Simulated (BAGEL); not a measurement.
# C5H8O (cyclopentanone): HF/3-21G (density fitting with cc-pvqz-jkfit)

What is the vertical singlet–triplet gap of C5H8O (cyclopentanone) at HF/3-21G (density fitting with cc-pvqz-jkfit)? 

The results are computed with BAGEL 1.2.2.

1 further run of the same task is left out (set aside as unsound or not needed). Runs told in other sessions of the task aren't counted.

### Step 1. The structure to begin with

The species is C5H8O (14 atoms), meant as a singlet with charge 0. As SMILES, `O=C1CCCC1`. The coordinates come from a PBE0-D4/def2-TZVP relaxation. This is one conformer, not always the lowest.

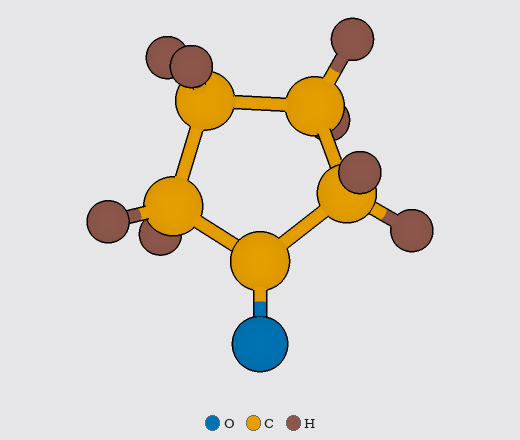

The structure, seen from a chosen angle (oxygen blue, carbon amber, hydrogen brown).

### Step 2. The energy at HF/3-21G (density fitting with cc-pvqz-jkfit)

Input file hf.json:

```json
{ "bagel": [

{
  "title": "molecule",
  "basis": "3-21g",
  "df_basis": "cc-pvqz-jkfit",
  "angstrom": true,
  "geometry": [
    { "atom": "O", "xyz": [       0.035290,      -2.486020,       0.566030 ] },
    { "atom": "C", "xyz": [       0.018160,      -1.315220,       0.299840 ] },
    { "atom": "C", "xyz": [       0.667910,      -0.207710,       1.112590 ] },
    { "atom": "C", "xyz": [       0.622510,       1.018570,       0.209030 ] },
    { "atom": "C", "xyz": [      -0.646090,       0.811200,      -0.626830 ] },
    { "atom": "C", "xyz": [      -0.656740,      -0.686570,      -0.907970 ] },
    { "atom": "H", "xyz": [       0.045500,      -0.063810,       2.004240 ] },
    { "atom": "H", "xyz": [       1.657730,      -0.507290,       1.458520 ] },
    { "atom": "H", "xyz": [       0.617400,       1.960900,       0.758410 ] },
    { "atom": "H", "xyz": [       1.498250,       1.029490,      -0.447790 ] },
    { "atom": "H", "xyz": [      -1.525400,       1.085160,      -0.035010 ] },
    { "atom": "H", "xyz": [      -0.660970,       1.421140,      -1.531040 ] },
    { "atom": "H", "xyz": [      -0.035930,      -0.929230,      -1.779020 ] },
    { "atom": "H", "xyz": [      -1.637620,      -1.130610,      -1.080990 ] }
  ]
},

{
  "title": "hf"
},

{
  "title": "print",
  "file": "orbitals.molden",
  "orbitals": true
}

]}
```

The run is started by

```
$ BAGEL_NUM_THREADS=1 BAGEL hf.json > hf.out
```

Standard output:

```text
* using 1 threads per process

  ===============================================================
  ===============================================================

  *** Geometry ***

  { "atom" : "O", "xyz" : [      0.066688,     -4.697897,      1.069642 ] },
  { "atom" : "C", "xyz" : [      0.034317,     -2.485406,      0.566615 ] },
  { "atom" : "C", "xyz" : [      1.262167,     -0.392515,      2.102490 ] },
  { "atom" : "C", "xyz" : [      1.176373,      1.924818,      0.395009 ] },
  { "atom" : "C", "xyz" : [     -1.220933,      1.532946,     -1.184537 ] },
  { "atom" : "C", "xyz" : [     -1.241059,     -1.297429,     -1.715815 ] },
  { "atom" : "H", "xyz" : [      0.085983,     -0.120583,      3.787465 ] },
  { "atom" : "H", "xyz" : [      3.132656,     -0.958639,      2.756203 ] },
  { "atom" : "H", "xyz" : [      1.166717,      3.705564,      1.433187 ] },
  { "atom" : "H", "xyz" : [      2.831282,      1.945454,     -0.846200 ] },
  { "atom" : "H", "xyz" : [     -2.882588,      2.050655,     -0.066159 ] },
  { "atom" : "H", "xyz" : [     -1.249052,      2.685565,     -2.893246 ] },
  { "atom" : "H", "xyz" : [     -0.067898,     -1.755990,     -3.361861 ] },
  { "atom" : "H", "xyz" : [     -3.094653,     -2.136543,     -2.042775 ] },

  Number of auxiliary basis functions:     1044

  Since a DF basis is specified, we compute 2- and 3-index integrals:
    o Being stored without compression. Storage requirement is 0.041 GB

  Number of basis functions:       70
  Number of electrons      :       46

    * METHOD: MOLECULE                             1.90

  *** RHF ***

  === Nuclear Repulsion ===
   236.5956718326

      * DIIS with orbital gradients will be used.

  === RHF iteration (3-21g) ===
      0       -267.19033100          0.02028282           0.25
      1       -267.30488885          0.01367529           0.21
      2       -267.36288242          0.00233379           0.20
      3       -267.36611727          0.00077804           0.20
      4       -267.36653886          0.00025463           0.21
      5       -267.36663993          0.00007298           0.21
      6       -267.36664514          0.00002116           0.20
      7       -267.36664547          0.00000616           0.21
      8       -267.36664550          0.00000157           0.24
      9       -267.36664550          0.00000049           0.21
     10       -267.36664550          0.00000025           0.22
     11       -267.36664550          0.00000013           0.26
     12       -267.36664550          0.00000007           0.22
     13       -267.36664550          0.00000002           0.21
     14       -267.36664550          0.00000001           0.23
    * SCF iteration converged.

    * Permanent dipole moment:
           (    0.017997,    -1.219461,     0.277482) a.u.

    * METHOD: HF                                   3.73

    * METHOD: PRINT                                0.01

  ===============================================================
```

Run time: 6 s. Hardware: 1 thread of Intel Xeon Platinum 8259CL at 2.50GHz (Skylake/Cascade Lake), shared host; peak memory 0.2 GiB.

### Step 3. The triplet

Input file hf.json:

```json
{ "bagel" : [

{
  "title" : "molecule",
  "basis" : "3-21g",
  "df_basis" : "cc-pvqz-jkfit",
  "angstrom" : "true",
  "geometry" : [
    { "atom" : "O", "xyz" : [    0.035290,   -2.486020,    0.566030 ] },
    { "atom" : "C", "xyz" : [    0.018160,   -1.315220,    0.299840 ] },
    { "atom" : "C", "xyz" : [    0.667910,   -0.207710,    1.112590 ] },
    { "atom" : "C", "xyz" : [    0.622510,    1.018570,    0.209030 ] },
    { "atom" : "C", "xyz" : [   -0.646090,    0.811200,   -0.626830 ] },
    { "atom" : "C", "xyz" : [   -0.656740,   -0.686570,   -0.907970 ] },
    { "atom" : "H", "xyz" : [    0.045500,   -0.063810,    2.004240 ] },
    { "atom" : "H", "xyz" : [    1.657730,   -0.507290,    1.458520 ] },
    { "atom" : "H", "xyz" : [    0.617400,    1.960900,    0.758410 ] },
    { "atom" : "H", "xyz" : [    1.498250,    1.029490,   -0.447790 ] },
    { "atom" : "H", "xyz" : [   -1.525400,    1.085160,   -0.035010 ] },
    { "atom" : "H", "xyz" : [   -0.660970,    1.421140,   -1.531040 ] },
    { "atom" : "H", "xyz" : [   -0.035930,   -0.929230,   -1.779020 ] },
    { "atom" : "H", "xyz" : [   -1.637620,   -1.130610,   -1.080990 ] }
  ]
},
{ "title" : "uhf", "nopen" : 2 },
{ "title" : "print", "file" : "orbitals.molden", "orbitals" : "true" }

]}
```

The run is started by

```
$ BAGEL_NUM_THREADS=1 BAGEL hf.json > hf.out
```

Standard output:

```text
* using 1 threads per process

  ===============================================================
  ===============================================================

  *** Geometry ***

  { "atom" : "O", "xyz" : [      0.066688,     -4.697897,      1.069642 ] },
  { "atom" : "C", "xyz" : [      0.034317,     -2.485406,      0.566615 ] },
  { "atom" : "C", "xyz" : [      1.262167,     -0.392515,      2.102490 ] },
  { "atom" : "C", "xyz" : [      1.176373,      1.924818,      0.395009 ] },
  { "atom" : "C", "xyz" : [     -1.220933,      1.532946,     -1.184537 ] },
  { "atom" : "C", "xyz" : [     -1.241059,     -1.297429,     -1.715815 ] },
  { "atom" : "H", "xyz" : [      0.085983,     -0.120583,      3.787465 ] },
  { "atom" : "H", "xyz" : [      3.132656,     -0.958639,      2.756203 ] },
  { "atom" : "H", "xyz" : [      1.166717,      3.705564,      1.433187 ] },
  { "atom" : "H", "xyz" : [      2.831282,      1.945454,     -0.846200 ] },
  { "atom" : "H", "xyz" : [     -2.882588,      2.050655,     -0.066159 ] },
  { "atom" : "H", "xyz" : [     -1.249052,      2.685565,     -2.893246 ] },
  { "atom" : "H", "xyz" : [     -0.067898,     -1.755990,     -3.361861 ] },
  { "atom" : "H", "xyz" : [     -3.094653,     -2.136543,     -2.042775 ] },

  Number of auxiliary basis functions:     1044

  Since a DF basis is specified, we compute 2- and 3-index integrals:
    o Being stored without compression. Storage requirement is 0.041 GB

  Number of basis functions:       70
  Number of electrons      :       46

    * METHOD: MOLECULE                             2.25

  *** Open-shell HF ***

  === Nuclear Repulsion ===
   236.5956718326

      * DIIS with orbital gradients will be used.

  === UHF iteration (3-21g) ===
      0       -267.04597589          0.03395799           0.44
      1       -267.18010014          0.02177078           0.48
      2       -267.22061895          0.01385885           0.40
      3       -267.24514372          0.00355609           0.40
      4       -267.25359387          0.00175427           0.42
      5       -267.25612389          0.00067111           0.51
      6       -267.25654008          0.00017319           0.43
      7       -267.25660334          0.00008922           0.50
      8       -267.25662789          0.00004164           0.51
      9       -267.25663220          0.00002229           0.44
[... 12 lines of this table left out ...]
     22       -267.25663434          0.00000005           0.49
     23       -267.25663434          0.00000004           0.51
     24       -267.25663434          0.00000002           0.48
     25       -267.25663434          0.00000001           0.43
    * SCF iteration converged.

    * S^2 (UHF) is 2.0124

    * Permanent dipole moment:
           (    0.010351,    -0.725195,     0.164972) a.u.

    * METHOD: UHF                                 12.26

    * METHOD: PRINT                                0.01

  ===============================================================
```

It took 15 s on 1 thread of Intel Xeon Platinum 8259CL at 2.50GHz (Skylake/Cascade Lake), shared host; peak memory 0.2 GiB.

### Step 4. Summary of results

Level: HF/3-21G (density fitting with cc-pvqz-jkfit).

```
                                        quantity          value
                           singlet: total energy  -267.36665 Eh
                          singlet: dipole moment         3.18 D
                            singlet: HOMO energy      -10.45 eV
                            singlet: LUMO energy        4.37 eV
                          singlet: HOMO–LUMO gap       14.81 eV
                           triplet: total energy  -267.25663 Eh
                          triplet: dipole moment         1.89 D
                                   triplet: ⟨S²⟩          2.012
vertical energy of the triplet above the singlet       2.994 eV
```

At this shape the triplet lies 2.99 eV (69 kcal/mol) above the singlet.
